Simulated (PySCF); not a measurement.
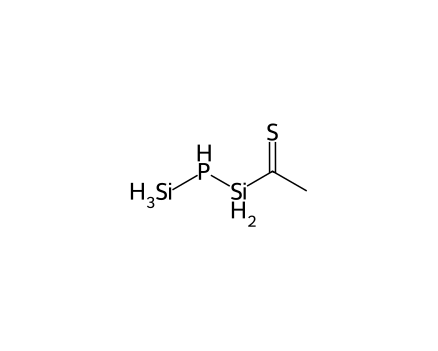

Simulated data, not a measurement (program: PySCF).

Skeletal drawing of a molecule.

Question: Write the SMILES.

Answer: CC(=S)[SiH2]P[SiH3]

Question: What is the molecular formula?

Answer: C2H9PSSi2.

Question: An optimisation with PBE0-D3(BJ)/def2-SVP gave a structure of which point group?

Answer: C1. Other conformers may differ.

Cost: the PBE0-D3(BJ)/def2-SVP geometry optimisation behind this (15 atoms in its input) took 6.3 min of wall time on one thread of Arm Neoverse V1, with a peak memory of 0.59 GiB. The host was shared with other jobs.
